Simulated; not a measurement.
# Photoemission of C(111) with SH on 25 % of the top atoms and H on the rest, part 4 of 4

What would XPS and angle-resolved spectra of C(111) with SH on 25 % of the top atoms and H on the rest look like?

DFT, PBE, plane-wave PAW, scalar-relativistic; PAW set soft_1.

So far. Step 3 (Layer-resolved bands, DOS and potential): The largest force component on a free atom is 0.019 eV/Å, so the atoms are at rest for these settings too.

## Step 7: Z+1 stand-in on atom 18

System of this step: H8C23SN. The cell holds 33 atoms: 8 H, 1 S, 23 C and 1 N. Its edges and angles: a = 5.044 Å, b = 5.044 Å, c = 21.804 Å, α = 90.0°, β = 90.0°, γ = 60.0°. It derives from C. Regions: ad, 5 atoms (1 S and 4 H); L1, 4 atoms (4 C); L2, 4 atoms (4 C); L3, 4 atoms (4 C); mid, 4 atoms (1 N and 3 C); rest, 12 atoms (8 C and 4 H). Vacuum lies along c.

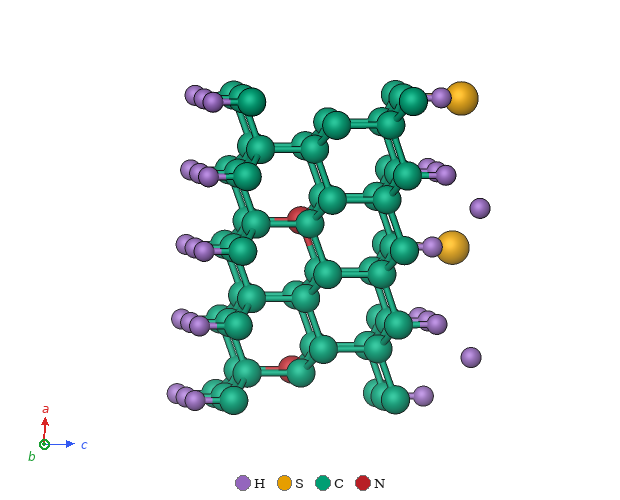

The cell of this step (hydrogen purple, sulfur orange, carbon teal, nitrogen red). Bonds to atoms that aren't drawn are left out. 2×1×1 cells are drawn. Some periodic images of atoms are drawn too.

The same swap on atom 18.

Contents of input.yaml:

```yaml
crystal:
  lattice:
    - [5.044499777, 0.0, 0.0]
    - [2.5222498885, 4.3686649563, 0.0]
    - [0.0, 0.0, 21.8036689229]
  atoms:
    - { symbol: H, position: [0.2745797135, -0.1379911813, 0.6849435576] }
    - { symbol: S, position: [-0.0276291347, 0.0138362714, 0.6721738952] }
    - { symbol: H, position: [0.5042218203, 0.0019955776, 0.6338932489] }
    - { symbol: H, position: [-5.1129e-06, 0.5000684872, 0.6338404442] }
    - { symbol: H, position: [0.5041434845, 0.4936756431, 0.6338846789] }
    - { symbol: C, position: [-0.0004531133, 0.0001094114, 0.585238225] }
    - { symbol: C, position: [0.5006104055, 0.0003891305, 0.5833511687] }
    - { symbol: C, position: [0.0004315694, 0.4997584454, 0.5833485165] }
    - { symbol: C, position: [0.5006984086, 0.4988094538, 0.5833422317] }
    - { symbol: C, position: [0.8337808074, 0.3334489674, 0.5613703068] }
    - { symbol: C, position: [0.3333452118, 0.3332577072, 0.5607033913] }
    - { symbol: C, position: [0.8336666062, 0.832656171, 0.561327835] }
    - { symbol: C, position: [0.3338033082, 0.8330161602, 0.5620944641] }
    - { symbol: C, position: [0.8339822487, 0.3319811981, 0.490092941] }
    - { symbol: C, position: [0.3334872832, 0.3332211846, 0.4898604369] }
    - { symbol: C, position: [0.8339763253, 0.8338830501, 0.4900604579] }
    - { symbol: C, position: [0.3318488549, 0.833982606, 0.4903028203] }
    - { symbol: "N", position: [0.1666534624, 0.166555964, 0.4664289481] }
    - { symbol: C, position: [0.6667861001, 0.1665537372, 0.4663440176] }
    - { symbol: C, position: [0.166645121, 0.6666789494, 0.4664203085] }
    - { symbol: C, position: [0.6665845564, 0.6666186649, 0.4668082957] }
    - { symbol: C, position: [0.166666667, 0.166666667, 0.395568844] }
    - { symbol: C, position: [0.666666667, 0.166666667, 0.395568844] }
    - { symbol: C, position: [0.166666667, 0.666666667, 0.395568844] }
    - { symbol: C, position: [0.666666667, 0.666666667, 0.395568844] }
    - { symbol: C, position: [0.0, 0.0, 0.371955749] }
    - { symbol: C, position: [0.5, 0.0, 0.371955749] }
    - { symbol: C, position: [0.0, 0.5, 0.371955749] }
    - { symbol: C, position: [0.5, 0.5, 0.371955749] }
    - { symbol: H, position: [0.0, 0.0, 0.321046885] }
    - { symbol: H, position: [0.5, 0.0, 0.321046885] }
    - { symbol: H, position: [0.0, 0.5, 0.321046885] }
    - { symbol: H, position: [0.5, 0.5, 0.321046885] }
kpoints:
  mp_grid: { grid: [6, 6, 1] }
scf:
  occupations: { method: fermi_dirac, width: 0.02 }
  n_extra_bands: 25
hamiltonian:
  xc: pbe
  pseudopotentials: { kind: paw, paw: { folder: soft_1 } }
output:
  forces: true
  write_potential: true
  volumetric_format: []
efield:
  axis: 3
  dipole_correction: true
```

The run is started by

```sh
$ dft run input.yaml --threads 4 --pin off --max-ram 11264MiB --backend cpu --events-out ev --progress --plain --runs-dir out
```

Numbers of over 12 decimals in the logs are rounded to 6 here.

The program printed:

```text
[...]
Crystal: 33 atoms, lattice volume = 480.503 Å³
Basis set: ecut = 420 eV, 9499 PW (Γ), exchange–correlation on 72×72×300 points (8 copies of the dense FFT grid, shifted against one another)
Bands: 81, of which v1, the nominal top of the filled ones, is band 56 counted from 1 (55 counted from 0)
Symmetry: 1 space group operations
[...]
k-point 1: bands = [... 52 lower, -0.9539, -0.5116, -0.3785, 4.1043, 4.2155, 4.5638, 4.6968, 5.4159, ... 21 higher]
  k-point 2: bands = [... 52 lower, -1.5267, -1.1247, -0.3437, 4.3592, 4.6365, 4.7547, 4.9192, 5.7306, ... 21 higher]
  k-point 19: bands = [... 52 lower, -1.7786, -1.6810, -0.2896, 4.4334, 4.7031, 5.0015, 5.1538, 5.6550, ... 21 higher]
[key lines of the parts left out:]
SCF converged after 15 iterations
Free energy (F): -7179.253546 eV
Fermi energy:    4.342185 eV
Dipole field:    D = 0.025608 V/Å  (p = 0.068000 e·Å, saw-weighted, corrected)
Work function:   Φ+ = 1.9274 eV   Φ− = 2.4851 eV (in doubt: plateau slope 1.2e-2 eV/Å)
```

Run time: 1.7 min. Hardware: 4 threads of Intel Xeon at 2.50GHz (Skylake/Cascade Lake), shared host; peak memory 1.4 GiB; 6 min of CPU time.

This step gave:

| Property | Result |
| --- | --- |
| free energy | -7179.2535 eV |
| energy at zero smearing | -7179.2513 eV |
| smearing term TS | 0.004557 eV |
| Fermi energy | 4.342 eV |

## Step 8: Shifts from the Z+1 runs

An atom with a screened core hole acts like the next element, so the difference of two such total energies is the shift between the two sites; positive is more bound. Shifts count from the last listed atom of each element.

| atom | region | replaced by | shell meant | free energy (eV) | shift (eV) |
| --- | --- | --- | --- | --- | --- |
| C6 | layer 1 | N | 1s | -7180.127 | -0.87 |
| C9 | layer 1 | N | 1s | -7179.756 | -0.50 |
| C10 | layer 2 | N | 1s | -7179.240 | +0.01 |
| C18 | middle | N | 1s | -7179.254 | +0.00 |

The stand-in's nearest image is 5.0 Å away. The method gives no absolute levels and the same shift for every shell of an atom.

## Step 9: Results

```json
{
  "ionisation potential": "4.79 eV (upper face; lower face 3.69 eV)",
  "electron affinity (Kohn–Sham)": "1.92 eV (slab's lowest empty level against the upper vacuum)",
  "C core shifts among the listed atoms, from the last listed one": "-0.87 to +0.01 eV"
}
```

**Reading.** The valence top of C(111) with SH on 25 % of the top atoms and H on the rest lies 4.79 eV (upper face; lower face 3.69 eV) below the vacuum and the lowest empty level 1.92 eV below the vacuum of the upper face. That empty level sits on the lower face (85 % of its weight), so it is a surface level and no edge of the bulk's conduction band; it lies 0.82 eV below the vacuum of that face. Only the strongest levels a point were stored, too few to count surface states. The upper face's value lies 1.09 eV above that of the hydrogen-covered lower face; the difference is the dipole step of the groups. Core shifts by the Z+1 route: C -0.87 to +0.01 eV. Among the sites run, the most bound C 1s level is that of C10 (layer 2), bonded to 4 C; the least bound, 0.89 eV shallower, that of C6 (layer 1), bonded to 3 C and 1 S. With the next element in place the extra electron enters the lowest empty band of the cell, and its attraction to the stand-in enters the order. At 21.2 eV the valence spectrum has its highest listed peaks within 9.95 eV at 3.0 eV (C 2p), 4.3 eV (C 2p), 4.8 eV (C 2p), 5.9 eV (C 2p) and 7.4 eV (C 2p). At 1486.7 eV the valence spectrum has its highest listed peaks within 21.9 eV at 1.1 eV (S 3p), 3.8 eV (mixed, S 3s leading), 5.0 eV (mixed, C 2s leading), 10.9 eV (C 2s) and 13.4 eV (C 2s). The shell named is the one with most of the intensity, cross sections included, not always the one with most states there. The slab's own atoms span 4.7 Å, so bulk bands appear as a few quantum-well levels, and states of the two faces can mix. The program warns of density or levels in the vacuum in some of these runs, so vacuum levels and energy differences can be a little off. The affinity uses the Kohn–Sham gap, which is too small, so the true affinity is lower and the true ionisation potential usually higher.

[Logs are printed without paths, hosts, clocks, repeated set-up lines and the standing remarks that a program may print on its own settings, such as how far it seeks lower states.]

[Hosts, paths, dates, database ids (printed as entryN), source tags and the programs' standing remarks are cut or masked in the printed files.]

[Maps of the electrostatic potential energy from the program leave out the sawtooth potential of an applied field or a dipole correction, so their vacuum need not be flat; work functions include it.]
